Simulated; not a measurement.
# DyPd2F: a trial structure relaxed

The task: take a trial cell of DyPd2F to zero force and stress.

Method: DFT PBE, scalar-relativistic, plane waves, PAW; 4f electrons in the core of a trivalent norm-conserving potential.

1 further run of the same task is left out (it didn't finish).

**1. The structure to begin with**

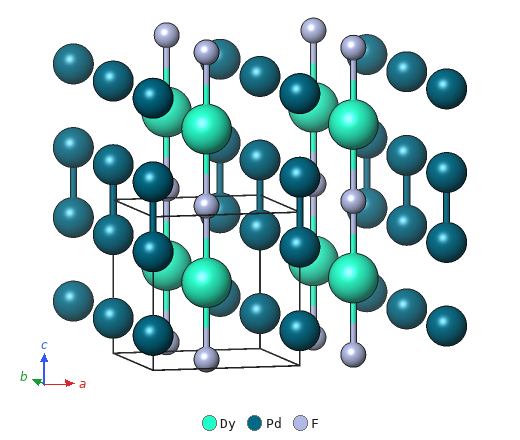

Start, viewed slightly off an axis; dysprosium teal, palladium blue, fluorine light blue. 2×2×2 cells are drawn. Atoms on the faces are drawn again on the opposite ones.

Structure file:

```
Dy Pd F
1.0
     4.31757    0.00000    0.00000
     0.00000    4.31757    0.00000
     0.00000    0.00000    4.38888
Dy Pd F
1 2 1
Direct
  0.50000 0.50000 0.50000
  0.00000 0.00000 0.22763
  0.00000 0.00000 0.77237
  0.50000 0.50000 0.00000
```

Recipe of the guess: random cell by space group and Wyckoff sites (P4/mmm, No. 123). Its size is a rough estimate.

**2. The guess as it stands, on a coarse mesh**

Contents of input.yaml:

```yaml
crystal:
  lattice:
    - [4.31756988, 0.0, 0.0]
    - [0.0, 4.31756988, 0.0]
    - [0.0, 0.0, 4.38888015]
  atoms:
    - { symbol: Dy, position: [0.5, 0.5, 0.5] }
    - { symbol: Pd, position: [0.0, 0.0, 0.22762898] }
    - { symbol: Pd, position: [0.0, 0.0, 0.77237102] }
    - { symbol: F, position: [0.5, 0.5, 0.0] }
basis:
  ecutwfc: 630
kpoints:
  mp_grid: { grid: [4, 4, 4] }
hamiltonian:
  xc: pbe
  pseudopotentials:
    kind: paw
    paw: { Dy: "pseudopotentials/pbe/nc/lanthanide_3plus/Dy.nc.paw" }
scf:
  occupations: { method: gaussian, width: 0.1 }
  lower_state_search: "off"
output:
  forces: true
  stress: true
  eigenvalues: true
```

Started as:

```console
$ dft run input.yaml --threads 1 --pin off --max-ram 2560MiB --backend cpu --events-out ev --progress --plain --runs-dir out
```

Output, cut to the lines that bear on the results:

```text
[...]
SCF converged after 10 iterations
Free energy (F): -15934.716809 eV
[...]
E sigma→0 (E₀):  -15934.702190 eV
Entropy (-TS):   -0.029238 eV (-7.310 meV/atom)
Fermi energy:    11.357074 eV
[...]
--- Forces (eV/Å), atoms counted from 1 ---
  atom   1  Dy     0.00000000    -0.00000000    -0.00000000
  atom   2  Pd     0.00000000     0.00000000    11.13358490
  atom   3  Pd    -0.00000000     0.00000000   -11.13358490
  atom   4  F      0.00000000    -0.00000000    -0.00000000
[...]
--- Stress (GPa, compression-positive) ---
       -5.831991      -0.000000      -0.000000
       -0.000000      -5.831991      -0.000000
       -0.000000      -0.000000      52.424009
  P = ⅓ Tr σ = 13.5867 GPa (135.867 kbar)
--- Band table (eV; the first three rows and the last of 18) ---
[...]
```

Wall time 5.7 s (1 thread of Intel Xeon at 2.70GHz, shared host); peak memory 0.39 GiB.

From the probe: pressure 13.6 GPa, largest force 11.13 eV/Å, gap on this mesh none (metal). A cheap, loose relaxation comes first.

**3. Spin check on a coarse mesh**

input.yaml: that of step 2 with these lines changed.

```diff
@@ -7,4 +7,4 @@
     - { symbol: Dy, position: [0.5, 0.5, 0.5] }
-    - { symbol: Pd, position: [0.0, 0.0, 0.22762898] }
-    - { symbol: Pd, position: [0.0, 0.0, 0.77237102] }
+    - { symbol: Pd, position: [0.0, 0.0, 0.22762898], spin: 1.0 }
+    - { symbol: Pd, position: [0.0, 0.0, 0.77237102], spin: 1.0 }
     - { symbol: F, position: [0.5, 0.5, 0.0] }
@@ -26 +26,4 @@
   eigenvalues: true
+  populations: true
+magnetization:
+  spin_polarized: true
```

Started as:

```console
$ dft run input.yaml --threads 1 --pin off --max-ram 2560MiB --backend cpu --events-out ev --progress --plain --runs-dir out
```

Output, cut to the lines that bear on the results:

```text
[...]
SCF converged after 14 iterations
Magnetization: 0.4975 μB (27.2488 up, 26.7512 down)
Absolute magnetization: 0.6140 μB (∫|ρ↑−ρ↓|, with the PAW one-centre terms)
Spin contamination: 0.0080 ħ² per cell (⟨S²⟩ above its minimum at these occupations)
[...]
       -5.803880      -0.000000      -0.000000
       -0.000000      -5.803880      -0.000000
       -0.000000      -0.000000      52.413474
  P = ⅓ Tr σ = 13.6019 GPa (136.019 kbar)
--- Band table (eV; the first three rows and the last of 36) ---
[...]
--- Löwdin populations: 4 sites ---
  site symbol       q [e]    m [muB]
     0     Dy     10.9829    -0.0376
     1     Pd     17.2812     0.2706
     2     Pd     17.2812     0.2706
     3      F      7.4263    -0.0006
  spilling = 0.019045 (of n_electrons = 54.000000)
```

Wall time 18 s (1 thread of Intel Xeon at 2.70GHz, shared host); peak memory 0.47 GiB.

By site:

```
atom  moment in the atom's sphere (μB)  Löwdin electrons
 Dy1                             -0.01             10.98
 Pd2                              0.24             17.28
 Pd3                              0.24             17.28
  F4                              0.00              7.43
```

The Löwdin counts miss 1.03 of the 54 electrons, which the atomic orbitals do not span, so they are no charges.

The same cell is solved with trial moments on Pd. The largest site moment that stays is 0.24 μB and the cell's total 0.50 μB. The workflow keeps spin only above 0.25 μB on a site, so the next run goes without spin, although a moment survived, so a magnetic state may lie a little lower.

(Continued in part 2 of 3.)
